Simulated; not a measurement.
# Al(100) / 3 × (3 Pd(100), 3 Al(100)) / Al(100): do interface resistances add?, part 2 of 2

Aim: resistance against the number of bilayers, first Al(100) / 3 × (3 Pd(100), 3 Al(100)) / Al(100).

unnamed code; plane-wave DFT, PBE, PAW files; ballistic transport by layer matching (Landauer), zero bias; PAW set soft_1.

So far. Step 2 (With 3 films): The lead's potential steps by 33 meV from period to period, which the log calls too much for a lead. The program estimates the junction's conductance to 15 % from the k-mesh, 0.1 % from the leads' distance from neutral and 52 % from their steps; more lead layers would test the latter.

## Step 3: With 4 films, bilayers 4

The stack now holds 4 films; the k-mesh follows the cell, and the energies span -0.27 to 0.27 eV.

System of this step: Al(100) / 4 × (3 Pd(100), 3 Al(100)) / Al(100). The cell holds 30 atoms: 18 Al and 12 Pd. Its edges and angles: a = 2.862 Å, b = 2.862 Å, c = 57.982 Å, α = 90.0°, β = 90.0°, γ = 90.0°. It derives from Al and Pd. Regions: lead, 9 atoms (9 Al); films, 21 atoms (12 Pd and 9 Al). The structure is stacked along c, and the current runs across the ab planes.

input.yaml

```yaml
crystal:
  lattice:
    - [2.862347037, 0.0, 0.0]
    - [0.0, 2.862347037, 0.0]
    - [0.0, 0.0, 57.9822868199]
  atoms:
    - { symbol: Al, position: [0.0, 0.0, 0.0174534768] }
    - { symbol: Al, position: [0.5, 0.5, 0.0523604305] }
    - { symbol: Al, position: [0.0, 0.0, 0.0872673842] }
    - { symbol: Al, position: [0.5, 0.5, 0.1221743379] }
    - { symbol: Pd, position: [0.0, 0.0, 0.1551142661] }
    - { symbol: Pd, position: [0.5, 0.5, 0.1860871689] }
    - { symbol: Pd, position: [0.0, 0.0, 0.2170600718] }
    - { symbol: Al, position: [0.5, 0.5, 0.25] }
    - { symbol: Al, position: [0.0, 0.0, 0.2849069537] }
    - { symbol: Al, position: [0.5, 0.5, 0.3198139074] }
    - { symbol: Pd, position: [0.0, 0.0, 0.3527538356] }
    - { symbol: Pd, position: [0.5, 0.5, 0.3837267384] }
    - { symbol: Pd, position: [0.0, 0.0, 0.4146996412] }
    - { symbol: Al, position: [0.5, 0.5, 0.4476395695] }
    - { symbol: Al, position: [0.0, 0.0, 0.4825465232] }
    - { symbol: Al, position: [0.5, 0.5, 0.5174534768] }
    - { symbol: Pd, position: [0.0, 0.0, 0.5503934051] }
    - { symbol: Pd, position: [0.5, 0.5, 0.5813663079] }
    - { symbol: Pd, position: [0.0, 0.0, 0.6123392107] }
    - { symbol: Al, position: [0.5, 0.5, 0.645279139] }
    - { symbol: Al, position: [0.0, 0.0, 0.6801860926] }
    - { symbol: Al, position: [0.5, 0.5, 0.7150930463] }
    - { symbol: Pd, position: [0.0, 0.0, 0.7480329746] }
    - { symbol: Pd, position: [0.5, 0.5, 0.7790058774] }
    - { symbol: Pd, position: [0.0, 0.0, 0.8099787802] }
    - { symbol: Al, position: [0.5, 0.5, 0.8429187085] }
    - { symbol: Al, position: [0.0, 0.0, 0.8778256621] }
    - { symbol: Al, position: [0.5, 0.5, 0.9127326158] }
    - { symbol: Al, position: [0.0, 0.0, 0.9476395695] }
    - { symbol: Al, position: [0.5, 0.5, 0.9825465232] }
kpoints:
  mp_grid: { grid: [13, 13, 1] }
hamiltonian:
  xc: pbe
  pseudopotentials: { kind: paw, paw: { folder: soft_1 } }
scf:
  occupations: { method: fermi_dirac, width: 0.1 }
output:
  transmission:
    leads: [[0, 1]]
    kmesh: [26, 26]
    e_range: [-0.27, 0.27]
    de: 0.036
  write_potential: true
  write_density: true
  volumetric_format: npy
```

Launch:

```
> dft run input.yaml --threads 4 --pin off --max-ram 8192MiB --backend cpu --events-out ev --progress --plain --runs-dir out
```

Numbers of over 12 decimals in the logs are rounded to 6 here.

What it wrote:

```text
[...]
Crystal: 30 atoms, lattice volume = 475.051 Å³
Basis set: ecut = 420 eV, 9301 PW (Γ)
Bands: 165, of which v1, the nominal top of the filled ones, is band 135 counted from 1 (134 counted from 0)
Symmetry: 16 space group operations
[...]
k-points: 28 of 169
[...]
--- Transmission ---
  basis      : 69 plane waves across, 82 finite elements along
  points     : 105, standing for a mesh of 26 x 26
[...]
filled         : 18.6 meV under the level at which it is neutral
    channels       : 1.628698e0 a spin
[...]
slowest decay  : 0.0263 /Å at (0.5000, 0.4615)
  junction   : crystal 0 to crystal 0, -0.70 to 55.26 Å
    transmission   : 2.317229e-1 a spin
[...]
resistance     : 3.6394e-3 Ω µm² beyond half of each lead's own
[key lines of the parts left out:]
SCF converged after 12 iterations
Free energy (F): -93356.954065 eV
Fermi energy:    12.297588 eV
```

It took 3.6 min on 4 threads of Arm Neoverse V1, shared host; peak memory 2.5 GiB.

Numbers from this step:

* free energy: -93356.9541 eV
* energy at zero smearing: -93356.6916 eV
* Fermi energy: 12.30 eV
* step of the lead's potential: 33.2 meV
* lead conductance per cell: 1.618 G₀
* conductance of the junction: 2.33e14 S/m²
* junction conductance per cell: 0.2463 G₀
* estimated errors of the junction's conductance: 0.4, 0.3, 15.6, 65.1, 1 % (energy step, band edges, k-mesh, leads' steps, distance from neutral)
* area resistance that the stack adds (contact term taken off, spin by spin): 3.639 fΩ m²

Per spin. Transmission, zone mean against energy, zero at the Fermi level:

```tsv
energy (eV)	transmission, zone mean
-0.270	0.216
-0.234	0.247
-0.198	0.260
-0.162	0.250
-0.126	0.296
-0.090	0.260
-0.054	0.245
-0.018	0.256
0.018	0.232
0.054	0.269
0.090	0.258
0.126	0.261
0.162	0.258
0.198	0.267
0.234	0.272
0.270	0.270
```

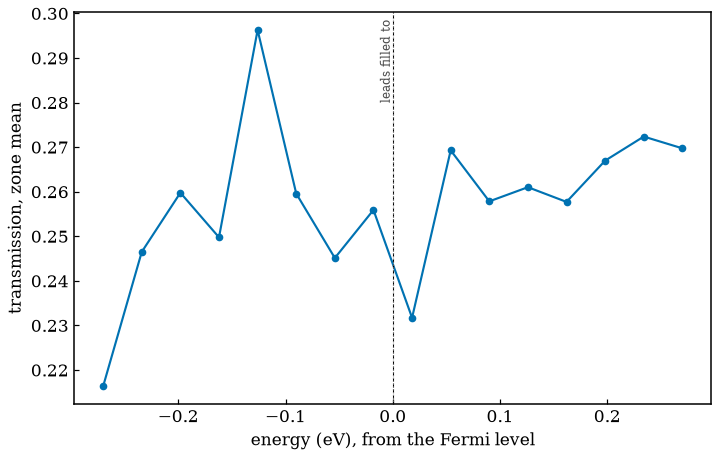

Transmission, zone mean, plotted against energy.

The conductance of the junction is 2.3e14 S/m², 8.7 % under the 2.6e14 S/m² of the last finished run, within the error estimates, leads' steps apart, of 15 and 16 %. The estimate from the leads' steps, 65 %, is larger still.

## Step 4: With 5 films, bilayers 5

The stack now holds 5 films; the k-mesh follows the cell, and the energies span -0.27 to 0.27 eV.

System of this step: Al(100) / 5 × (3 Pd(100), 3 Al(100)) / Al(100). The cell holds 36 atoms: 21 Al and 15 Pd. Its edges and angles: a = 2.862 Å, b = 2.862 Å, c = 69.442 Å, α = 90.0°, β = 90.0°, γ = 90.0°. It derives from Al and Pd. Regions: lead, 9 atoms (9 Al); films, 27 atoms (15 Pd and 12 Al). The structure is stacked along c, and the current runs across the ab planes.

input.yaml

```yaml
crystal:
  lattice:
    - [2.862347037, 0.0, 0.0]
    - [0.0, 2.862347037, 0.0]
    - [0.0, 0.0, 69.4418810249]
  atoms:
    - { symbol: Al, position: [0.0, 0.0, 0.0145732299] }
    - { symbol: Al, position: [0.5, 0.5, 0.0437196898] }
    - { symbol: Al, position: [0.0, 0.0, 0.0728661497] }
    - { symbol: Al, position: [0.5, 0.5, 0.1020126096] }
    - { symbol: Pd, position: [0.0, 0.0, 0.129516651] }
    - { symbol: Pd, position: [0.5, 0.5, 0.1553782738] }
    - { symbol: Pd, position: [0.0, 0.0, 0.1812398966] }
    - { symbol: Al, position: [0.5, 0.5, 0.208743938] }
    - { symbol: Al, position: [0.0, 0.0, 0.2378903979] }
    - { symbol: Al, position: [0.5, 0.5, 0.2670368577] }
    - { symbol: Pd, position: [0.0, 0.0, 0.2945408991] }
    - { symbol: Pd, position: [0.5, 0.5, 0.3204025219] }
    - { symbol: Pd, position: [0.0, 0.0, 0.3462641447] }
    - { symbol: Al, position: [0.5, 0.5, 0.3737681861] }
    - { symbol: Al, position: [0.0, 0.0, 0.402914646] }
    - { symbol: Al, position: [0.5, 0.5, 0.4320611059] }
    - { symbol: Pd, position: [0.0, 0.0, 0.4595651472] }
    - { symbol: Pd, position: [0.5, 0.5, 0.4854267701] }
    - { symbol: Pd, position: [0.0, 0.0, 0.5112883929] }
    - { symbol: Al, position: [0.5, 0.5, 0.5387924342] }
    - { symbol: Al, position: [0.0, 0.0, 0.5679388941] }
    - { symbol: Al, position: [0.5, 0.5, 0.597085354] }
    - { symbol: Pd, position: [0.0, 0.0, 0.6245893954] }
    - { symbol: Pd, position: [0.5, 0.5, 0.6504510182] }
    - { symbol: Pd, position: [0.0, 0.0, 0.676312641] }
    - { symbol: Al, position: [0.5, 0.5, 0.7038166824] }
    - { symbol: Al, position: [0.0, 0.0, 0.7329631423] }
    - { symbol: Al, position: [0.5, 0.5, 0.7621096021] }
    - { symbol: Pd, position: [0.0, 0.0, 0.7896136435] }
    - { symbol: Pd, position: [0.5, 0.5, 0.8154752663] }
    - { symbol: Pd, position: [0.0, 0.0, 0.8413368891] }
    - { symbol: Al, position: [0.5, 0.5, 0.8688409305] }
    - { symbol: Al, position: [0.0, 0.0, 0.8979873904] }
    - { symbol: Al, position: [0.5, 0.5, 0.9271338503] }
    - { symbol: Al, position: [0.0, 0.0, 0.9562803102] }
    - { symbol: Al, position: [0.5, 0.5, 0.9854267701] }
kpoints:
  mp_grid: { grid: [13, 13, 1] }
hamiltonian:
  xc: pbe
  pseudopotentials: { kind: paw, paw: { folder: soft_1 } }
scf:
  occupations: { method: fermi_dirac, width: 0.1 }
output:
  transmission:
    leads: [[0, 1]]
    kmesh: [26, 26]
    e_range: [-0.27, 0.27]
    de: 0.036
  write_potential: true
  write_density: true
  volumetric_format: npy
```

What it wrote:

```text
[...]
Crystal: 36 atoms, lattice volume = 568.939 Å³
Basis set: ecut = 420 eV, 11141 PW (Γ)
Bands: 203, of which v1, the nominal top of the filled ones, is band 167 counted from 1 (166 counted from 0)
Symmetry: 16 space group operations
[...]
k-points: 28 of 169
[...]
--- Transmission ---
  basis      : 69 plane waves across, 99 finite elements along
  points     : 105, standing for a mesh of 26 x 26
[...]
filled         : 16.9 meV under the level at which it is neutral
    channels       : 1.628698e0 a spin
[...]
slowest decay  : 0.0262 /Å at (0.5000, 0.4615)
  junction   : crystal 0 to crystal 0, -0.70 to 66.72 Å
    transmission   : 2.121165e-1 a spin
[...]
resistance     : 3.7997e-3 Ω µm² beyond half of each lead's own
[key lines of the parts left out:]
SCF converged after 12 iterations
Free energy (F): -115889.928321 eV
Fermi energy:    12.494216 eV
```

Wall time 5.2 min (4 threads); peak memory 3.5 GiB.

Numbers from this step:

```
free energy                                                                : -115889.9283 eV
energy at zero smearing                                                    : -115889.6162 eV
Fermi energy                                                               : 12.49 eV
step of the lead's potential                                               : 33.3 meV
lead conductance per cell                                                  : 1.619 G₀
conductance of the junction                                                : 2.25e14 S/m²
junction conductance per cell                                              : 0.2375 G₀
estimated errors of the junction's conductance                             : 1.5, 0.7, 16.1, 73.3, 0.9 % (energy step, band edges, k-mesh, leads' steps, distance from neutral)
area resistance that the stack adds (contact term taken off, spin by spin) : 3.800 fΩ m²
```

Per spin. Table of transmission, zone mean by energy, zero at the Fermi level:

```tsv
energy (eV)	transmission, zone mean
-0.270	0.233
-0.234	0.235
-0.198	0.229
-0.162	0.259
-0.126	0.272
-0.090	0.275
-0.054	0.253
-0.018	0.251
0.018	0.212
0.054	0.261
0.090	0.264
0.126	0.255
0.162	0.272
0.198	0.274
0.234	0.239
0.270	0.264
```

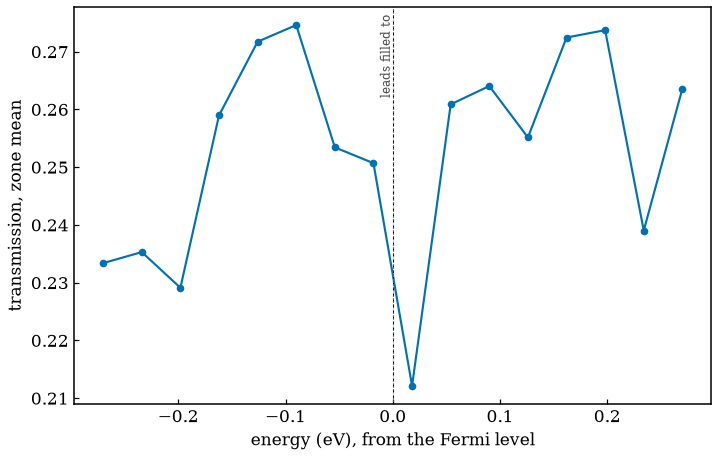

Transmission, zone mean, plotted against energy.

The conductance of the junction is 2.2e14 S/m², 3.6 % under the 2.3e14 S/m² of the last finished run, within the error estimates, leads' steps apart, of 16 and 16 %. The estimate from the leads' steps, 73 %, is larger still.

## Step 5: All levels side by side

Times are for 4 threads of Arm Neoverse V1, shared host. Results by setting:

```tsv
no.	bilayers	area resistance that the stack adds (contact term taken off, spin by spin) (fΩ m²)	conductance of the junction (S/m²)	time	memory (GiB)
1	3	3.264	2.55e14	4.7 min	1.7
2	4	3.639	2.33e14	3.6 min	2.5
3	5	3.800	2.25e14	5.2 min	3.5
```

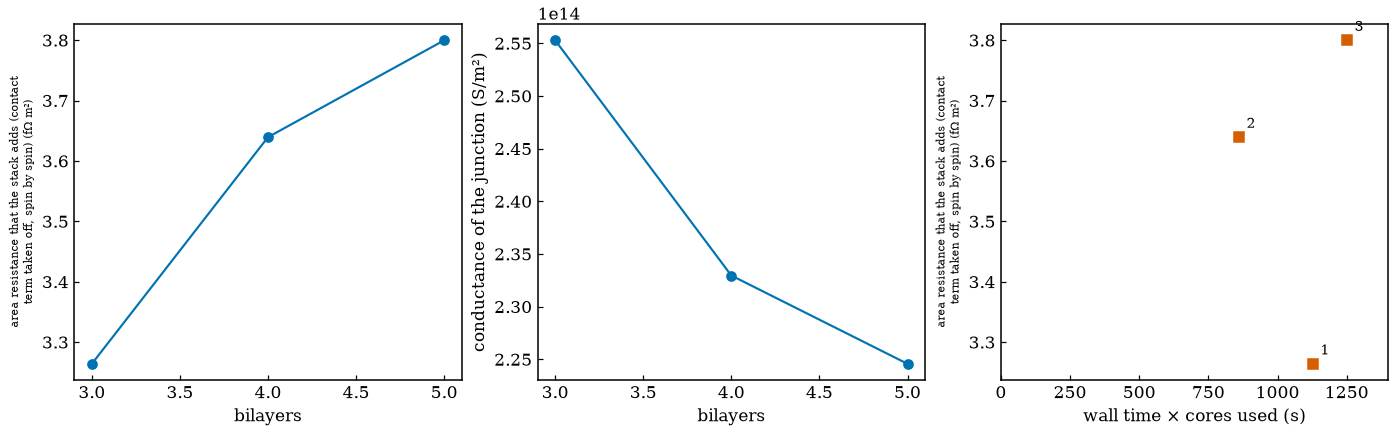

The series as plots; the last panel sets the first result against cost, with the runs numbered as in the table.

## Step 6: With 4 films

This step: plane-wave DFT, PBE, PAW files; ballistic transport by layer matching (Landauer), zero bias; changed: basis.ecutwfc = "30 meV", scf.max_iter = 75.

System of this step: Al(100) / 4 × (3 Pd(100), 3 Al(100)) / Al(100). The cell holds 30 atoms: 18 Al and 12 Pd. Its edges and angles: a = 2.862 Å, b = 2.862 Å, c = 57.982 Å, α = 90.0°, β = 90.0°, γ = 90.0°. It derives from Al and Pd. Regions: lead, 9 atoms (9 Al); films, 21 atoms (12 Pd and 9 Al). The structure is stacked along c, and the current runs across the ab planes.

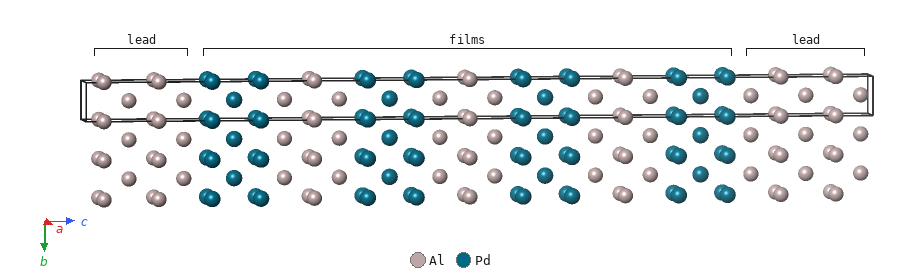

The cell of this step (aluminium light grey, palladium blue). 1×3×1 cells are drawn. Some periodic images of atoms are drawn too.

input.yaml

```yaml
crystal:
  lattice:
    - [2.862347037, 0.0, 0.0]
    - [0.0, 2.862347037, 0.0]
    - [0.0, 0.0, 57.9822868199]
  atoms:
    - { symbol: Al, position: [0.0, 0.0, 0.0174534768] }
    - { symbol: Al, position: [0.5, 0.5, 0.0523604305] }
    - { symbol: Al, position: [0.0, 0.0, 0.0872673842] }
    - { symbol: Al, position: [0.5, 0.5, 0.1221743379] }
    - { symbol: Pd, position: [0.0, 0.0, 0.1551142661] }
    - { symbol: Pd, position: [0.5, 0.5, 0.1860871689] }
    - { symbol: Pd, position: [0.0, 0.0, 0.2170600718] }
    - { symbol: Al, position: [0.5, 0.5, 0.25] }
    - { symbol: Al, position: [0.0, 0.0, 0.2849069537] }
    - { symbol: Al, position: [0.5, 0.5, 0.3198139074] }
    - { symbol: Pd, position: [0.0, 0.0, 0.3527538356] }
    - { symbol: Pd, position: [0.5, 0.5, 0.3837267384] }
    - { symbol: Pd, position: [0.0, 0.0, 0.4146996412] }
    - { symbol: Al, position: [0.5, 0.5, 0.4476395695] }
    - { symbol: Al, position: [0.0, 0.0, 0.4825465232] }
    - { symbol: Al, position: [0.5, 0.5, 0.5174534768] }
    - { symbol: Pd, position: [0.0, 0.0, 0.5503934051] }
    - { symbol: Pd, position: [0.5, 0.5, 0.5813663079] }
    - { symbol: Pd, position: [0.0, 0.0, 0.6123392107] }
    - { symbol: Al, position: [0.5, 0.5, 0.645279139] }
    - { symbol: Al, position: [0.0, 0.0, 0.6801860926] }
    - { symbol: Al, position: [0.5, 0.5, 0.7150930463] }
    - { symbol: Pd, position: [0.0, 0.0, 0.7480329746] }
    - { symbol: Pd, position: [0.5, 0.5, 0.7790058774] }
    - { symbol: Pd, position: [0.0, 0.0, 0.8099787802] }
    - { symbol: Al, position: [0.5, 0.5, 0.8429187085] }
    - { symbol: Al, position: [0.0, 0.0, 0.8778256621] }
    - { symbol: Al, position: [0.5, 0.5, 0.9127326158] }
    - { symbol: Al, position: [0.0, 0.0, 0.9476395695] }
    - { symbol: Al, position: [0.5, 0.5, 0.9825465232] }
kpoints:
  mp_grid: { grid: [13, 13, 1] }
hamiltonian:
  xc: pbe
  pseudopotentials: { kind: paw, paw: { folder: soft_1 } }
scf:
  occupations: { method: fermi_dirac, width: 0.1 }
  max_iter: 75
output:
  transmission:
    leads: [[0, 1]]
    kmesh: [26, 26]
    e_range: [-0.27, 0.27]
    de: 0.036
  write_potential: true
  write_density: true
  volumetric_format: npy
basis:
  ecutwfc: "30 meV"
```

What it wrote:

```text
Error: inconsistent input (basis.ecutwfc, kpoints): the smallest per-k basis holds n_pw = 0 plane waves (k-point 1, counted from 0 among those solved) but the deck needs at least 136 band(s) per channel, and no run solves more bands than the smallest per-k basis has plane waves; raise basis.ecutwfc until the smallest per-k basis, which caps the automatic band count, holds at least 136 plane waves
```

Wall time 0.05 s (4 threads); peak memory 0.06 GiB.

The input was rejected at the start.

The program's message: “Error: inconsistent input (basis.ecutwfc, kpoints): the smallest per-k basis holds n_pw = 0 plane waves (k-point 1, counted from 0 among those solved) but the deck needs at least 136 band(s) per chann …”

The change that led to it: basis.ecutwfc = "30 meV".

## Step 7: Outcome

| Item | Value |
| --- | --- |
| area resistance, 3 films | 3.26 fΩ m² |
| area resistance, 4 films | 3.64 fΩ m² |
| area resistance, 5 films | 3.80 fΩ m² |

The stack adds 3.3 fΩ m² with 3 films and 3.8 fΩ m² with 5. From 4 films on no step exceeds the two runs' error estimates together, so further interfaces add little that these runs resolve. Atoms sit on ideal sites and aren't relaxed. A lead's potential steps by up to 33 meV from period to period, which the log calls too much, so longer leads could move the result. The program's error estimate for the conductance, leads' steps apart, is near 16 %. The program's estimate of the error from the leads' steps alone runs to 73 %. Pd(100) is stretched by 4.1 % in plane to fit Al(100), at its own atomic volume.

[Logs are printed without paths, hosts, clocks, repeated set-up lines and the standing remarks that a program may print on its own settings, such as how far it seeks lower states.]

[Hosts, paths, dates, database ids (printed as entryN), source tags and the programs' standing remarks are cut or masked in the printed files.]
